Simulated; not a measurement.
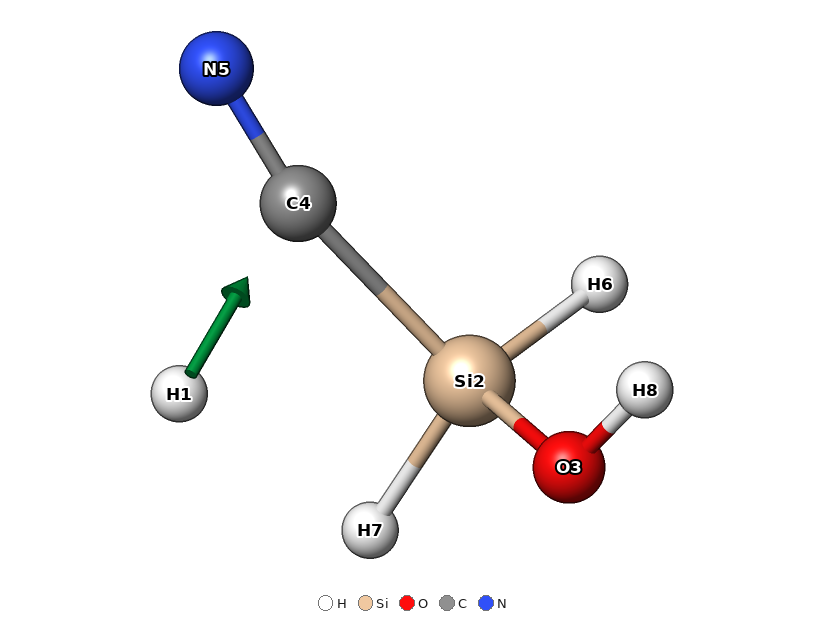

The arrows show one normal mode. The species is neutral and a spin doublet. Harmonic vibrations computed with UKS PBE0-D4/def2-TZVP at a stationary point of the same level. It is a saddle point of order 1.

Estimate its harmonic wavenumber.

Answer. 710i cm⁻¹; it is mode 1 of 18 counted from the lowest.

Timing: the PBE0-D4/def2-TZVP vibrational analysis behind this (8 atoms in its input) needed 68 s of wall time on 4 threads of Arm Neoverse V1. The host was shared with other jobs. The program was a development build.
